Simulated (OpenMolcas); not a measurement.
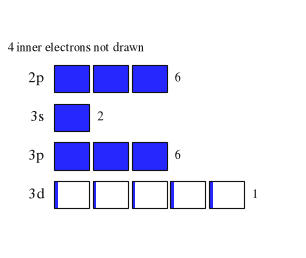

**Figure 1.** The outer shells of the leading configuration of the lowest level: a box for each of the 2l + 1 orbitals, shaded by the share of the shell that is filled, with the electron count at the right.

Multiconfigurational calculation for V⁴⁺ complex

System: V⁴⁺ with 6 ligands (OH; octahedron, 1.85 Å), neutralised by 6 outer point charges of +0.33 e, whose field is part of the energies.
Method: state-averaged SS-CASPT2, IPEA shift 0.25, imaginary shift 0.1 hartree, closed shells 3s 3p of the metal and the valence shells of the ligands correlated, active space 1 electron in the shell 3d, basis ANO-RCC-VDZP on the metal and ANO-RCC-VDZP on the ligands, DKH2 scalar Hamiltonian, spin-orbit coupling by RASSI with atomic mean-field integrals (OpenMolcas).

The input:
```
&GATEWAY
Coord
13

V 0.0 0.0 0.0
O 1.850000 0.000000 0.000000
H 2.259940 0.879119 0.000000
O 0.000000 1.850000 0.000000
H 0.000000 2.259940 0.879119
O -1.850000 0.000000 0.000000
H -2.259940 -0.879119 0.000000
O 0.000000 -1.850000 0.000000
H 0.000000 -2.259940 -0.879119
O 0.000000 0.000000 1.850000
H 0.879119 0.000000 2.259940
O 0.000000 0.000000 -1.850000
H -0.879119 0.000000 -2.259940
Basis=V.ANO-RCC-VDZP,H.ANO-RCC-VDZP,O.ANO-RCC-VDZP
Group=XYZ
NoMove
AngMom=0.0 0.0 0.0
AMFI
RICD
XField
3 Angstrom 0
5.250000 0.000000 0.000000 0.333333
0.000000 5.250000 0.000000 0.333333
0.000000 0.000000 5.250000 0.333333
&SEWARD
&RASSCF
FileOrb=start.orb
Symmetry=1
Spin=2
nActEl=1 0 0
Inactive=18 21
Ras2=5 0
CIRoot=5 5 1
SDav=5
CIMx=300
Iter=150 100
PrWF=0.3
OrbListing=Nothing
MaxOrb=0
LevShft=1.0
>>> COPY $Project.JobIph JOB001
&RASSI
NrOfJobIphs=1 5
1 2 3 4 5
IphNames
JOB001
EJob
SpinOrbit
DIPRint=1.0
SOCoupling=1000.0
Subsets=2
Property=9
'ANGMOM' 1 'ANGMOM' 2 'ANGMOM' 3 'MLTPL  1' 1 'MLTPL  1' 2 'MLTPL  1' 3
'AMFI' 1 'AMFI' 2 'AMFI' 3
SOProperty=3
'ANGMOM' 1 'ANGMOM' 2 'ANGMOM' 3
>>> COPY JOB001 $Project.JobIph
&CASPT2
Multistate=5 1 2 3 4 5
NoMult
Frozen=5 6
IPEA=0.25
Imaginary=0.1
MaxIter=60
WThr=0.0 0.3 0.05
PrWF=0.5
NoMix
```

The file start.orb holds starting orbitals from an earlier step. A driver script formed the levels outside the program, from RASSI's spin-orbit matrix and the CASPT2 energies (for multi-state variants, the effective Hamiltonian), averaged over the components of each term or state. The log and the time are those of the CASPT2 step.

Launched with:
```bash
OMP_NUM_THREADS=1 MOLCAS_MEM=2457 MOLCAS_PROJECT=a pymolcas a.inp > a.log  # once for each step of the input, in one work folder
```

The program's output (extracts):
```
--- CASPT2 ---
Orbital specifications:
      -----------------------

      Symmetry species                           1   2
                                                ag  au
      Frozen orbitals                            5   6
      Inactive orbitals                         13  15
      Active orbitals                            5   0
      Secondary orbitals                        49  55
      Deleted orbitals                           0   0
      Number of basis functions                 72  76
Type of calculation                        SS-CASPT2
      Fock operator                              state-specific
      IPEA shift                                 0.25
      Real shift                                 0.00
      Imaginary shift                            0.10
      The input orbitals will be transformed to quasi-canonical
Reference energy:       -1401.6763832685
      E2 (Non-variational):      -1.6930090775
      Shift correction:          -0.0017649470
      E2 (Variational):          -1.6947740246
      Total energy:           -1403.3711572931
      Residual norm:              0.0000009328
      Reference weight:           0.67090
      Contributions to the CASPT2 correlation energy
      Active & Virtual Only:         -0.0000000033
      One Inactive Excited:          -0.0684214711
      Two Inactive Excited:          -1.6245876031
Reference energy:       -1401.6763832685
      E2 (Non-variational):      -1.6930234055
      Shift correction:          -0.0017651134
      E2 (Variational):          -1.6947885190
      Total energy:           -1403.3711717875
      Residual norm:              0.0000009300
      Reference weight:           0.67090
      Contributions to the CASPT2 correlation energy
      Active & Virtual Only:         -0.0000000033
      One Inactive Excited:          -0.0684368868
      Two Inactive Excited:          -1.6245865155
::    CASPT2 Root  1     Total energy:  -1403.37115729
::    CASPT2 Root  2     Total energy:  -1403.37117179
::    CASPT2 Root  3     Total energy:  -1403.36758288
::    CASPT2 Root  4     Total energy:  -1403.23994473
::    CASPT2 Root  5     Total energy:  -1403.23993812
```

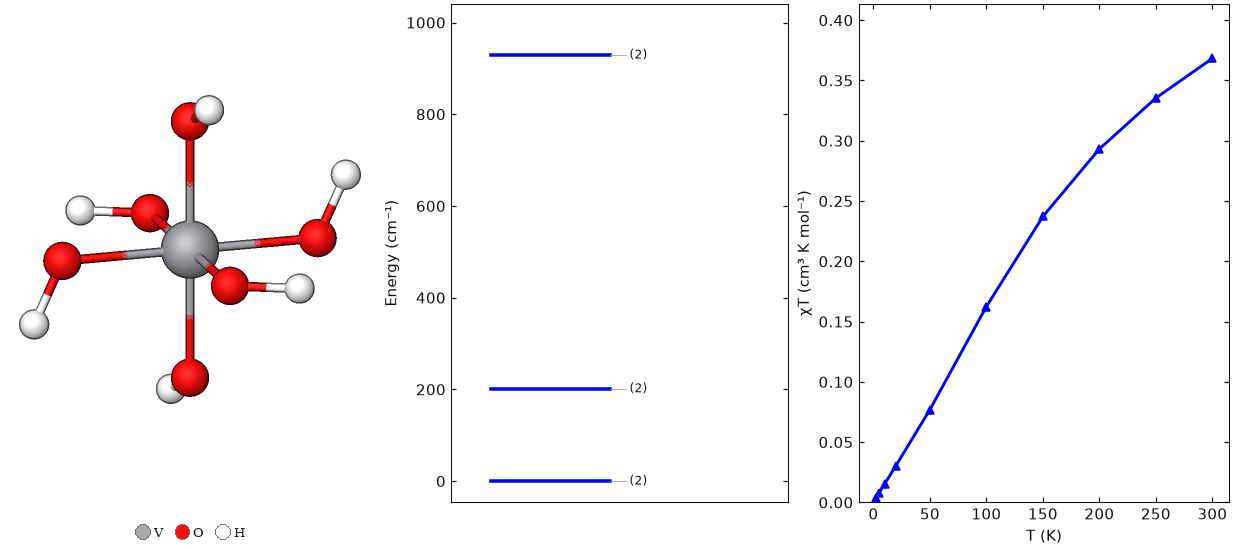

**Figure 2.** V⁴⁺ (3d) with 6 ligands, OH⁻, at 1.85 Å (arrangement: octahedron, Ci), neutralised by outer point charges of +0.33 e, and its levels and susceptibility. Labels give the representation in O, Td, D4 or D3 as the site allows (double group for half-integer spin) where it could be assigned and, in brackets, the degeneracy; spin-free states, where drawn, share the zero of the spin-orbit levels. Powder susceptibility by Van Vleck's formula. The ground level is a Kramers doublet, 100 % from states of spin multiplicity 2. Its principal g values are all close to zero. The next level lies at 201 cm⁻¹. χT is close to 0 cm³ K mol⁻¹ at 2 K and 0.368 at 300 K, an effective moment of 1.72 μB.

Key numbers:

```
                                 quantity                                                                 value
                                  outcome                                                             converged
      energy of the lowest spin-free term                                                   −1403.37116 hartree
    energy of the lowest spin-orbit level                                                   −1403.37169 hartree
                CASPT2 correlation energy                                                       −1.6948 hartree
largest spread among components of a term                                                              3.2 cm⁻¹
                  lowest reference weight                                                                 0.671
                                 hardware  1 thread of Arm Neoverse V2, 24 GiB of memory available, shared host
                                wall time                                                                  14 s
                              peak memory                                                              0.18 GiB
```

Remarks:

To bear in mind: orbital doublet at a regular site, Jahn-Teller distortion not allowed for; covalent bonds, ligand orbitals missing from the active space; distances are set from ionic radii, not optimised.
